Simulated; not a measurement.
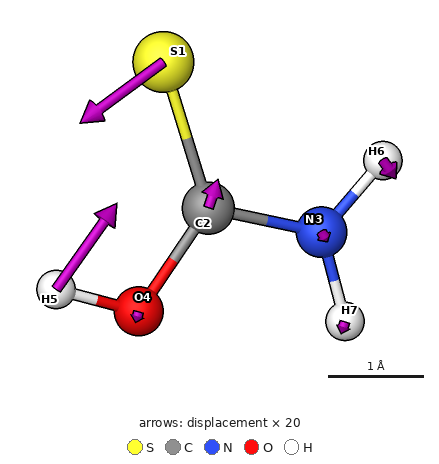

This is a relaxation of CH3NOS. The starting structure is drawn; purple arrows show the displacements, 20 times their true length. The two geometries are superimposed by the best rigid fit.

A ball-and-stick model, seen at a tilt.

It is one of the separated products of a reaction.

These are results of RKS PBE0-D4/def2-TZVP, not measurements. (force threshold 0.005 eV/Å; at most 200 steps)

Q: What did the optimiser do to the structure, and how much energy did it gain?

A: After 5 geometry steps the energy has fallen by 4.48 kJ/mol. The largest force component goes from 1.3 to 0.002 eV/Å. The largest moves after the best rigid fit, 0.057 Å, are those of S1 and H5. By element the largest moves are S 0.057 Å, H 0.057 Å, C 0.017 Å, N 0.007 Å, O 0.007 Å. Some distances before and after: S1–C2 1.673 → 1.647 Å, C2–O4 1.315 → 1.337 Å, O4–H5 0.985 → 0.966 Å. Among the angles between lasting bonds that change: C2–O4–H5 109.7° → 105.9°, S1–C2–N3 122.5° → 125.7°.

The PBE0-D4/def2-TZVP relaxation behind this (7 atoms in its input) needed 13 s of wall time on 4 threads of Arm Neoverse V1. Command: `dft run in.yaml --threads 4 --pin off --events-out ev --progress --plain --max-ram 9574MiB`. The host was shared, so the time is rough. The program was a development build.
